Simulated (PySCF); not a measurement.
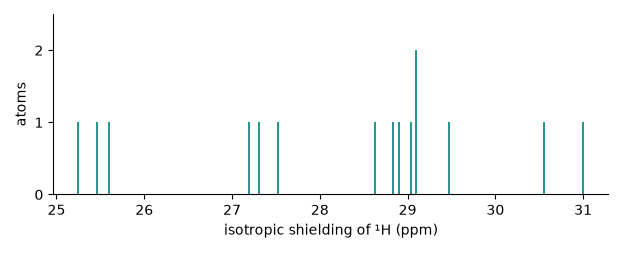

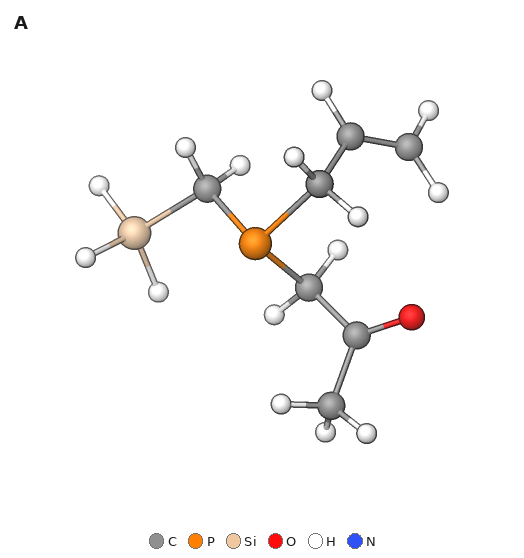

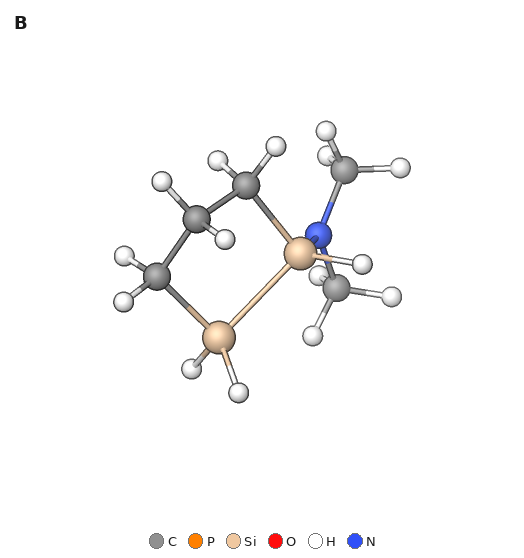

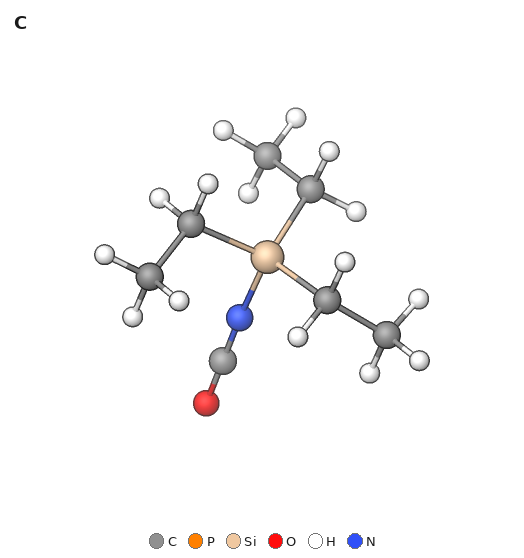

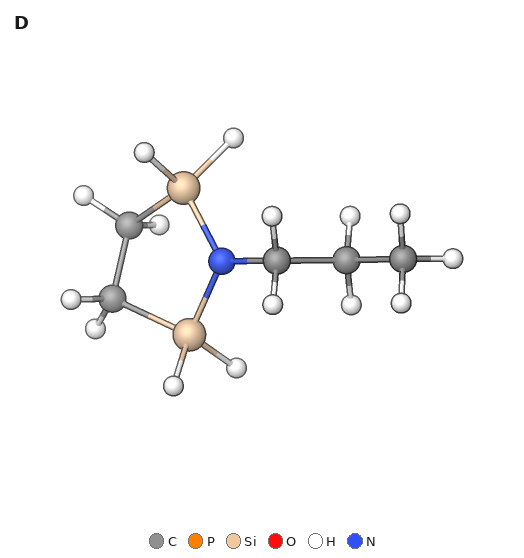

The sticks are computed shieldings of one of the molecules, for one fixed geometry (PBE0-D3(BJ)/def2-SVP) with near-equal lines merged to their mean. Low shielding means a high chemical shift. Method: GIAO PBE0/pcSseg-1 NMR shielding, non-relativistic, gas phase (PySCF 2.14.0).

> Which molecule gives this pattern?

A, `C=CCP(C[SiH3])CC(C)=O`. Its 15 H atoms give lines at 25.25, 25.46, 25.60, 27.19, 27.30, 27.53, 28.63, 28.84, 28.90, 29.04, 29.10 (2 atoms), 29.47, 30.56, 31.00 ppm.

Timing: 4 timed runs behind this (PBE0/pcSseg-1 NMR shielding; inputs of 23 to 25 atoms) took 42 to 77 s of wall time each, on one thread of Arm Neoverse V1 or Arm Neoverse V2. The hosts were shared with other jobs, which can slow a run.
